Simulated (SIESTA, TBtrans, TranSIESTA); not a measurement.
# 1 layer of Cu in Mo(110), on the host's in-plane sites: electron transport, first of a series, part 3 of 4

How does the conductance change along a series of junctions, the first being 1 layer of Cu in Mo(110), on the host's in-plane sites? The current runs along the third cell vector; the first and last atoms are layers of the leads.

SIESTA 5.4.2, TranSIESTA 5.4.2 and TBtrans 5.4.2; LDA, numerical atomic orbitals (DZP), PseudoDojo norm-conserving files converted to PSML; Green functions with half-infinite leads (the session's first sound run).

So far, transmission at the Fermi level: step 4 (T(E) at 0 V, 14 atoms, case layers 1) 0.572; step 6 (2 layers of Cu in Mo(110), on the host's in-plane sites, case …) 0.357; step 8 (16 atoms, case layers 3) 0.379.

**9. Self-consistent junction, 0 V, 16 atoms, case layers 4**

This step: LDA, numerical atomic orbitals (DZP), PseudoDojo norm-conserving files converted to PSML; open system by non-equilibrium Green functions (TranSIESTA 5.4.2).

System of this step: 4 layers of Cu in Mo(110), on the host's in-plane sites. The cell holds 16 atoms: 12 Mo and 4 Cu. Cell: a = 3.160 Å, b = 2.737 Å, c = 33.644 Å, α = 90.0°, β = 90.0°, γ = 54.7°. Regions: left electrode layer, 4 atoms (4 Mo); scattering region, 8 atoms (4 Mo and 4 Cu); right electrode layer, 4 atoms (4 Mo). The structure's axis is c.

Changed here: layers 4.

DEV.fdf

```
SystemLabel DEV
NumberOfAtoms 16
NumberOfSpecies 2
%block ChemicalSpeciesLabel
  1 42 Mo
  2 29 Cu
%endblock ChemicalSpeciesLabel
LatticeConstant 1.0 Ang
%block LatticeVectors
  3.160000 0.000000 0.000000
  1.580000 2.234457 0.000000
  0.000000 0.000000 33.643871
%endblock LatticeVectors
AtomicCoordinatesFormat Ang
%block AtomicCoordinatesAndAtomicSpecies
  0.000000 0.000000 1.117229 1
  1.580000 0.000000 3.351686 1
  0.000000 0.000000 5.586144 1
  1.580000 0.000000 7.820601 1
  0.000000 0.000000 10.055058 1
  1.580000 0.000000 12.289516 1
  0.000000 0.000000 14.260542 2
  1.580000 0.000000 15.968138 2
  0.000000 0.000000 17.675733 2
  1.580000 0.000000 19.383329 2
  0.000000 0.000000 21.354355 1
  1.580000 0.000000 23.588813 1
  0.000000 0.000000 25.823270 1
  1.580000 0.000000 28.057727 1
  0.000000 0.000000 30.292185 1
  1.580000 0.000000 32.526642 1
%endblock AtomicCoordinatesAndAtomicSpecies
XC.Functional LDA
XC.Authors PW92
PAO.BasisSize DZP
PAO.EnergyShift 0.01 Ry
PAO.SplitNorm 0.15
Mesh.Cutoff 300 Ry
ElectronicTemperature 300 K
Spin non-polarized
MaxSCFIterations 200
SCF.MustConverge true
SCF.DM.Tolerance 0.002
SCF.H.Tolerance 0.03 eV
TS.SCF.DM.Tolerance 0.0001
TS.SCF.H.Tolerance 2.205e-04 Ry
SCF.Mixer.Method Pulay
SCF.Mixer.Weight 0.05
SCF.Mixer.History 10
WriteMullikenPop 1
%block kgrid.MonkhorstPack
  8 0 0 0.0
  0 10 0 0.0
  0 0 2 0.0
%endblock kgrid.MonkhorstPack
%block TS.Elecs
  Left
  Right
%endblock TS.Elecs
%block TS.Elec.Left
  HS ELEC.TSHS
  DM-init bulk
  chemical-potential Left
  semi-inf-direction -A3
  electrode-position 1
  bulk true
  Eta 0.0001 eV
  Out-of-core true
  tbt.Out-of-core false
%endblock TS.Elec.Left
%block TS.Elec.Right
  HS ELEC.TSHS
  DM-init bulk
  chemical-potential Right
  semi-inf-direction +A3
  electrode-position end -1
  bulk true
  Eta 0.0001 eV
  Out-of-core true
  tbt.Out-of-core false
%endblock TS.Elec.Right
%block TS.ChemPots
  Left
  Right
%endblock TS.ChemPots
%block TS.ChemPot.Left
  mu V/2
  contour.eq
    begin
      C-Left
      T-Left
    end
%endblock TS.ChemPot.Left
%block TS.Contour.C-Left
  part circle
  from -130.0 eV + V/2 to -10 kT + V/2
  points 40
  method g-legendre
%endblock TS.Contour.C-Left
%block TS.Contour.T-Left
  part tail
  from prev to inf
  points 10
  method g-fermi
%endblock TS.Contour.T-Left
%block TS.ChemPot.Right
  mu -V/2
  contour.eq
    begin
      C-Right
      T-Right
    end
%endblock TS.ChemPot.Right
%block TS.Contour.C-Right
  part circle
  from -130.0 eV - V/2 to -10 kT - V/2
  points 40
  method g-legendre
%endblock TS.Contour.C-Right
%block TS.Contour.T-Right
  part tail
  from prev to inf
  points 10
  method g-fermi
%endblock TS.Contour.T-Right
TS.Elecs.Neglect.Principal true
TS.Contours.Eq.Pole 2.5 eV
%block TS.Contours.nEq
  neq
%endblock TS.Contours.nEq
%block TS.Contour.nEq.neq
  part line
  from -|V|/2 - 5 kT to |V|/2 + 5 kT
  delta 0.02 eV
  method mid-rule
%endblock TS.Contour.nEq.neq
Diag.ParallelOverK true
SaveElectrostaticPotential true
DM.UseSaveDM true
SolutionMethod transiesta
TS.Voltage 0 eV
TS.SCF.dQ.Converge false
TS.Contours.nEq.Eta 0.005 eV
```

Started as:

```console
> OMP_NUM_THREADS=1 mpirun -n 4 siesta DEV.fdf > s3.scf0.out
```

The log of the run:

```text
[...]
initatomlists: Number of atoms, orbitals, and projectors:     16   304   288
siesta: k-grid: Number of k-points = 93
ts: Voltage                                         =    0.0000 Volts
Attempting to read DM, EDM from TSDE file... Failed...
Attempting to read DM from file... Failed...
InitMesh: MESH = 32 x 30 x 384 = 368640
[...]
iscf     Eharris(eV)        E_KS(eV)     FreeEng(eV)     dDmax    Ef(eV) dHmax(eV)
[...]
ts-scf:   28   -50249.137800   -50249.136626   -50249.136626  0.000274 -4.783808  0.003580
[...]
ts-scf:   30   -50249.126885   -50249.128880   -50249.128880  0.000109 -4.783808  0.004860
ts-q:   131.075    55.066     0.930    55.066     0.930  0.170E-03
ts-scf:   31   -50249.130748   -50249.129744   -50249.129744  0.000096 -4.783808  0.001765
[...]
SCF Convergence by DM+H criterion
max |DM_out - DM_in|         :     0.0000956279
max |H_out - H_in|      (eV) :     0.0017651439
     Q(TS) - Q(dev)          :     0.0001697606
SCF cycle converged after 31 iterations
Total charge                  [Q]  :    244.00017
Excess charge                [dQ]  :  1.69761E-04
siesta:         Total =  -43584.240599
siesta:         Fermi =      -4.783808
Job completed
```

The job ended after 10 min (4 MPI ranks of Intel Xeon Platinum 8259CL at 2.50GHz (Skylake/Cascade Lake), shared host; peak memory 1.2 GiB).

The open region is not held to a fixed charge; it ends 1.7e-4 electron over neutrality, which is small.

**10. T(E) at 0 V, 16 atoms, case layers 4**

This step: LDA, numerical atomic orbitals (DZP), PseudoDojo norm-conserving files converted to PSML; open system by non-equilibrium Green functions (TBtrans 5.4.2).

TBT.fdf

```
TS.Voltage 0 eV
%block TBT.k
  16 0 0 0.0
  0 18 0 0.0
  0 0 1 0.0
%endblock TBT.k
%block TBT.Contour.line
  from -1.02 eV to 1.02 eV
  delta 0.04 eV
  method mid-rule
%endblock TBT.Contour.line
TBT.T.Bulk true
TBT.DOS.Gf true
TBT.T.Eig 0
TBT.Elecs.Eta 0.0001 eV
%include DEV.fdf
```

Started as:

```console
> OMP_NUM_THREADS=1 mpirun -n 4 tbtrans TBT.fdf > s3.tbt0.out
```

The log of the run:

```text
[set-up: chosen lines alone; mixer, timer, moment and ruler lines and repeats of a warning are left out throughout]
                           *  WELCOME TO TBtrans  *
reinit: Reading from file TBT.fdf
reinit: System Label: DEV
tbt: Number of transport k-points = 146
tbt: Electronic temperature (reference)             =  300.0000 K
tbt: No applied bias
tbt:           >> Electrodes <<
tbt: >> Left
tbt:   Chemical shift                               =    0.000000 eV
tbt:   Electronic temperature                       =  300.000000 K
[...]
tbt:   Chemical shift                               =    0.000000 eV
tbt:   Electronic temperature                       =  300.000000 K
tbt:   Electrode self-energy imaginary Eta          =  0.1000E-03 eV
ts:              >> TBtrans contour <<
 Left principal cell is perfect!
 Right principal cell is perfect!
Region (8): [A]-device
  [ 5 -- 12 ]
  [ 1 -- 4 ]
  [ 5 -- 8 ]
  [ 13 -- 16 ]
  [ 9 -- 12 ]
Region (3): [TRI] device region
tbt: [memory] sum of electrode and sparse: 9.016 MB
tbt: Estimated file size of DEV.TBT.nc: 8.730 MB
[...]
Currents (ensure entire Fermi function window):
Left -> Right, V [V] / I [A]:  0.00000     V /  0.00000     A
Left -> Right, V [V] / P [W]:  0.00000     V /  0.00000     W
```

Run time: 1.8 min. Hardware: 4 MPI ranks; peak memory 0.27 GiB.

One spin. Transmission against energy, zero at the Fermi level:

| energy (eV) | transmission |
| --- | --- |
| -1.000 | 0.380 |
| -0.920 | 0.397 |
| -0.840 | 0.368 |
| -0.760 | 0.366 |
| -0.680 | 0.365 |
| -0.520 | 0.333 |
| -0.400 | 0.340 |
| -0.240 | 0.349 |
| -0.120 | 0.359 |
| -0.080 | 0.343 |
| 0.000 | 0.347 |
| 0.080 | 0.339 |
| 0.200 | 0.367 |
| 0.240 | 0.357 |
| 0.400 | 0.386 |
| 0.520 | 0.391 |
| 0.680 | 0.396 |
| 0.840 | 0.429 |
| 1.000 | 0.451 |

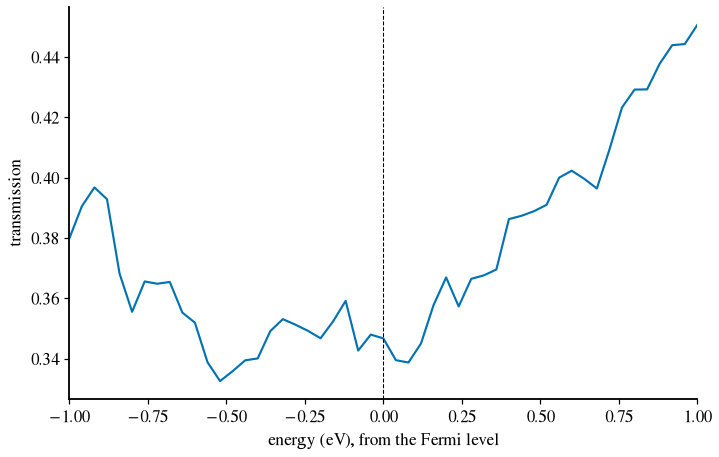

Transmission against energy.

The conductance is 0.345 G0, 0.60 times that of the case layers 1. Per area that is a resistance of 0.00264 Ω µm², or 1.83 fΩ m² once the contact resistance of the lead's 1.127 channels (thermal mean) is taken off.

**11. Self-consistent junction, 0 V, 18 atoms, case layers 5**

This step: LDA, numerical atomic orbitals (DZP), PseudoDojo norm-conserving files converted to PSML; open system by non-equilibrium Green functions (TranSIESTA 5.4.2).

System of this step: 5 layers of Cu in Mo(110), on the host's in-plane sites. The cell holds 18 atoms: 13 Mo and 5 Cu. Cell: a = 3.160 Å, b = 2.737 Å, c = 37.586 Å, α = 90.0°, β = 90.0°, γ = 54.7°. Regions: left electrode layer, 4 atoms (4 Mo); scattering region, 10 atoms (5 Mo and 5 Cu); right electrode layer, 4 atoms (4 Mo). The structure's axis is c.

Changed here: layers 5.

Edit DEV.fdf of step 9 so:

```diff
@@ -1,3 +1,3 @@
 SystemLabel DEV
-NumberOfAtoms 16
+NumberOfAtoms 18
 NumberOfSpecies 2
@@ -11,3 +11,3 @@
   1.580000 2.234457 0.000000
-  0.000000 0.000000 33.643871
+  0.000000 0.000000 37.585924
 %endblock LatticeVectors
@@ -25,8 +25,10 @@
   1.580000 0.000000 19.383329 2
-  0.000000 0.000000 21.354355 1
-  1.580000 0.000000 23.588813 1
-  0.000000 0.000000 25.823270 1
-  1.580000 0.000000 28.057727 1
-  0.000000 0.000000 30.292185 1
-  1.580000 0.000000 32.526642 1
+  0.000000 0.000000 21.090924 2
+  1.580000 0.000000 23.061951 1
+  0.000000 0.000000 25.296408 1
+  1.580000 0.000000 27.530865 1
+  0.000000 0.000000 29.765323 1
+  1.580000 0.000000 31.999780 1
+  0.000000 0.000000 34.234238 1
+  1.580000 0.000000 36.468695 1
 %endblock AtomicCoordinatesAndAtomicSpecies
```

Started as:

```console
> OMP_NUM_THREADS=1 mpirun -n 4 siesta DEV.fdf > s4.scf0.out
```

The log of the run:

```text
[...]
initatomlists: Number of atoms, orbitals, and projectors:     18   342   324
siesta: k-grid: Number of k-points = 93
ts: Voltage                                         =    0.0000 Volts
Attempting to read DM, EDM from TSDE file... Failed...
Attempting to read DM from file... Failed...
InitMesh: MESH = 32 x 30 x 432 = 414720
[...]
iscf     Eharris(eV)        E_KS(eV)     FreeEng(eV)     dDmax    Ef(eV) dHmax(eV)
[...]
ts-scf:   60   -57317.130842   -57317.131673   -57317.131673  0.000118 -4.782833  0.010233
[...]
ts-scf:   62   -57317.138934   -57317.135338   -57317.135338  0.000180 -4.782833  0.003576
ts-q:   164.077    55.066     0.929    55.066     0.929  0.315E-03
ts-scf:   63   -57317.137265   -57317.136326   -57317.136326  0.000041 -4.782833  0.001121
[...]
SCF Convergence by DM+H criterion
max |DM_out - DM_in|         :     0.0000411028
max |H_out - H_in|      (eV) :     0.0011212219
     Q(TS) - Q(dev)          :     0.0003146974
SCF cycle converged after 63 iterations
Total charge                  [Q]  :    277.00031
Excess charge                [dQ]  :  3.14697E-04
siesta:         Total =  -50652.247182
siesta:         Fermi =      -4.782833
Job completed
```

Wall time 16 min (4 MPI ranks); peak memory 1.2 GiB.

The open region is not held to a fixed charge; it ends 3.2e-4 electron over neutrality, which is small.

**12. Transmission at zero bias, 18 atoms, case layers 5**

This step: LDA, numerical atomic orbitals (DZP), PseudoDojo norm-conserving files converted to PSML; open system by non-equilibrium Green functions (TBtrans 5.4.2).

TBT.fdf is that of step 10.

Started as:

```console
> OMP_NUM_THREADS=1 mpirun -n 4 tbtrans TBT.fdf > s4.tbt0.out
```

The log of the run:

```text
[set-up: chosen lines alone; mixer, timer, moment and ruler lines and repeats of a warning are left out throughout]
                           *  WELCOME TO TBtrans  *
reinit: Reading from file TBT.fdf
reinit: System Label: DEV
tbt: Number of transport k-points = 146
tbt: Electronic temperature (reference)             =  300.0000 K
tbt: No applied bias
tbt:           >> Electrodes <<
tbt: >> Left
tbt:   Chemical shift                               =    0.000000 eV
tbt:   Electronic temperature                       =  300.000000 K
[...]
tbt:   Electronic temperature                       =  300.000000 K
tbt:   Electrode self-energy imaginary Eta          =  0.1000E-03 eV
ts:              >> TBtrans contour <<
 Left principal cell is perfect!
 Right principal cell is perfect!
Region (10): [A]-device
  [ 5 -- 14 ]
  [ 1 -- 4 ]
  [ 5 -- 8 ]
  [ 15 -- 18 ]
  [ 12 -- 14 ]
Region (3): [TRI] device region
tbt: [memory] sum of electrode and sparse: 9.761 MB
tbt: Estimated file size of DEV.TBT.nc: 9.810 MB
[...]
Currents (ensure entire Fermi function window):
Left -> Right, V [V] / I [A]:  0.00000     V /  0.00000     A
Left -> Right, V [V] / P [W]:  0.00000     V /  0.00000     W
```

It took 1.9 min on 4 MPI ranks; peak memory 0.24 GiB.

One spin. The transmission by energy, zero at the Fermi level:

| energy (eV) | transmission |
| --- | --- |
| -1.000 | 0.354 |
| -0.880 | 0.350 |
| -0.760 | 0.333 |
| -0.640 | 0.344 |
| -0.600 | 0.347 |
| -0.520 | 0.340 |
| -0.400 | 0.329 |
| -0.280 | 0.327 |
| -0.160 | 0.368 |
| -0.040 | 0.371 |
| 0.000 | 0.385 |
| 0.040 | 0.392 |
| 0.080 | 0.394 |
| 0.160 | 0.367 |
| 0.280 | 0.351 |
| 0.400 | 0.413 |
| 0.520 | 0.407 |
| 0.640 | 0.416 |
| 0.760 | 0.431 |
| 0.880 | 0.431 |
| 0.920 | 0.435 |
| 1.000 | 0.430 |

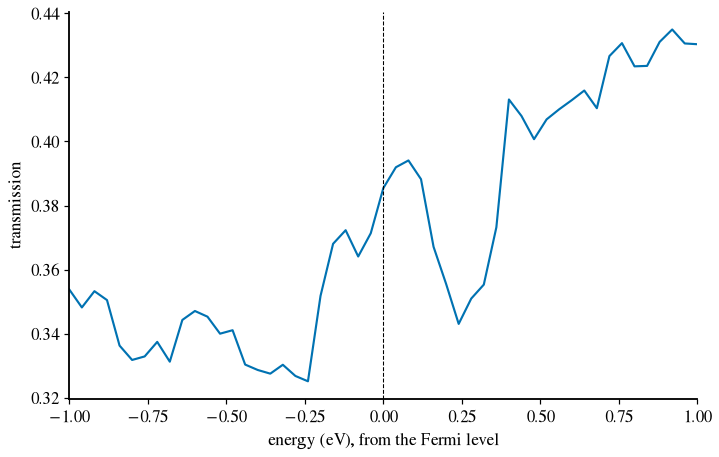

Transmission against energy.

The conductance is 0.382 G0, 0.67 times that of the case layers 1. Per area that is a resistance of 0.00238 Ω µm², or 1.57 fΩ m² once the contact resistance of the lead's 1.127 channels (thermal mean) is taken off.

**13. Self-consistent junction, 0 V, 18 atoms, case layers 6**

This step: LDA, numerical atomic orbitals (DZP), PseudoDojo norm-conserving files converted to PSML; open system by non-equilibrium Green functions (TranSIESTA 5.4.2).

System of this step: 6 layers of Cu in Mo(110), on the host's in-plane sites. The cell holds 18 atoms: 12 Mo and 6 Cu. Cell: a = 3.160 Å, b = 2.737 Å, c = 37.059 Å, α = 90.0°, β = 90.0°, γ = 54.7°. Regions: left electrode layer, 4 atoms (4 Mo); scattering region, 10 atoms (4 Mo and 6 Cu); right electrode layer, 4 atoms (4 Mo). The structure's axis is c.

Changed here: layers 6.

Edit DEV.fdf of step 11 so:

```diff
@@ -11,3 +11,3 @@
   1.580000 2.234457 0.000000
-  0.000000 0.000000 37.585924
+  0.000000 0.000000 37.059062
 %endblock LatticeVectors
@@ -26,9 +26,9 @@
   0.000000 0.000000 21.090924 2
-  1.580000 0.000000 23.061951 1
-  0.000000 0.000000 25.296408 1
-  1.580000 0.000000 27.530865 1
-  0.000000 0.000000 29.765323 1
-  1.580000 0.000000 31.999780 1
-  0.000000 0.000000 34.234238 1
-  1.580000 0.000000 36.468695 1
+  1.580000 0.000000 22.798520 2
+  0.000000 0.000000 24.769546 1
+  1.580000 0.000000 27.004003 1
+  0.000000 0.000000 29.238461 1
+  1.580000 0.000000 31.472918 1
+  0.000000 0.000000 33.707376 1
+  1.580000 0.000000 35.941833 1
 %endblock AtomicCoordinatesAndAtomicSpecies
```

Started as:

```console
> OMP_NUM_THREADS=1 mpirun -n 4 siesta DEV.fdf > s5.scf0.out
```

The log of the run:

```text
[...]
initatomlists: Number of atoms, orbitals, and projectors:     18   342   324
siesta: k-grid: Number of k-points = 93
ts: Voltage                                         =    0.0000 Volts
Attempting to read DM, EDM from TSDE file... Failed...
Attempting to read DM from file... Failed...
InitMesh: MESH = 32 x 30 x 432 = 414720
[...]
iscf     Eharris(eV)        E_KS(eV)     FreeEng(eV)     dDmax    Ef(eV) dHmax(eV)
[...]
ts-scf:   57   -60557.195981   -60557.189152   -60557.189152  0.000143 -4.787544  0.001786
[...]
ts-scf:   59   -60557.189923   -60557.189999   -60557.189999  0.000138 -4.787544  0.002787
ts-q:   169.077    55.066     0.929    55.066     0.929 -0.464E-04
ts-scf:   60   -60557.186086   -60557.188073   -60557.188073  0.000047 -4.787544  0.000938
[...]
SCF Convergence by DM+H criterion
max |DM_out - DM_in|         :     0.0000474336
max |H_out - H_in|      (eV) :     0.0009376714
     Q(TS) - Q(dev)          :    -0.0000463810
SCF cycle converged after 60 iterations
Total charge                  [Q]  :    281.99995
Excess charge                [dQ]  : -4.63810E-05
siesta:         Total =  -53892.298929
siesta:         Fermi =      -4.787544
Job completed
```

The job ended after 14 min (4 MPI ranks; peak memory 1.2 GiB).

The open region is not held to a fixed charge; it ends 4.6e-5 electron under neutrality, which is small.

**14. T(E) at 0 V, 18 atoms, case layers 6**

This step: LDA, numerical atomic orbitals (DZP), PseudoDojo norm-conserving files converted to PSML; open system by non-equilibrium Green functions (TBtrans 5.4.2).

TBT.fdf is that of step 12.

Started as:

```console
> OMP_NUM_THREADS=1 mpirun -n 4 tbtrans TBT.fdf > s5.tbt0.out
```

The log of the run:

```text
[set-up: chosen lines alone; mixer, timer, moment and ruler lines and repeats of a warning are left out throughout]
                           *  WELCOME TO TBtrans  *
reinit: Reading from file TBT.fdf
reinit: System Label: DEV
tbt: Number of transport k-points = 146
tbt: Electronic temperature (reference)             =  300.0000 K
tbt: No applied bias
tbt:           >> Electrodes <<
tbt: >> Left
tbt:   Chemical shift                               =    0.000000 eV
tbt:   Electronic temperature                       =  300.000000 K
[...]
tbt:   Electronic temperature                       =  300.000000 K
tbt:   Electrode self-energy imaginary Eta          =  0.1000E-03 eV
ts:              >> TBtrans contour <<
 Left principal cell is perfect!
 Right principal cell is perfect!
Region (10): [A]-device
  [ 5 -- 14 ]
  [ 1 -- 4 ]
  [ 5 -- 8 ]
  [ 15 -- 18 ]
  [ 11 -- 14 ]
Region (3): [TRI] device region
tbt: [memory] sum of electrode and sparse: 9.596 MB
tbt: Estimated file size of DEV.TBT.nc: 9.810 MB
[...]
Currents (ensure entire Fermi function window):
Left -> Right, V [V] / I [A]:  0.00000     V /  0.00000     A
Left -> Right, V [V] / P [W]:  0.00000     V /  0.00000     W
```

The job ended after 93 s (4 MPI ranks; peak memory 0.22 GiB).

One spin. The transmission by energy, zero at the Fermi level:

| energy (eV) | transmission |
| --- | --- |
| -1.000 | 0.338 |
| -0.840 | 0.355 |
| -0.800 | 0.344 |
| -0.600 | 0.319 |
| -0.400 | 0.302 |
| -0.200 | 0.308 |
| 0.000 | 0.335 |
| 0.200 | 0.372 |
| 0.400 | 0.401 |
| 0.560 | 0.435 |
| 0.600 | 0.428 |
| 0.800 | 0.426 |
| 1.000 | 0.451 |

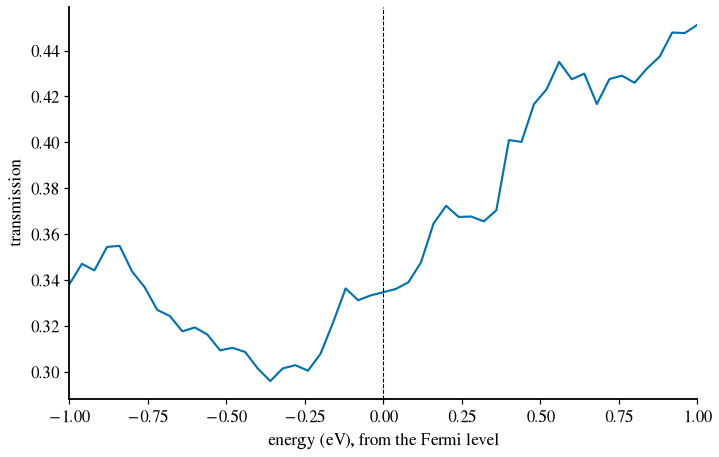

Transmission against energy.

The conductance is 0.335 G0, 0.59 times that of the case layers 1. Per area that is a resistance of 0.00272 Ω µm², or 1.91 fΩ m² once the contact resistance of the lead's 1.127 channels (thermal mean) is taken off.

**15. The series**

This step: conductance over a series of junctions (SIESTA post-processed).

The members are gathered to read the trend.

The conductance by layers:

| layers | conductance (G0 = 2e²/h, a cell) |
| --- | --- |
| 1.00 | 0.572 |
| 2.00 | 0.357 |
| 3.00 | 0.371 |
| 4.00 | 0.345 |
| 5.00 | 0.382 |
| 6.00 | 0.335 |

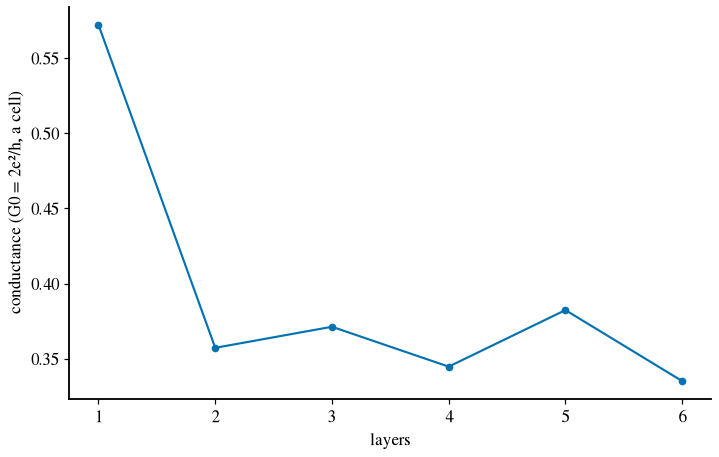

Conductance, plotted against layers.

(Continued in part 4 of 4.)

[Logs are printed without paths, hosts, clocks, repeated set-up lines and the standing remarks that a program may print on its own settings, such as how far it seeks lower states.]

[Hosts, paths, dates, database ids (printed as entryN), source tags and the programs' standing remarks are cut or masked in the printed files.]

[The hand estimate by Mott's formula is printed only where it lies within 25 % of the full integral.]
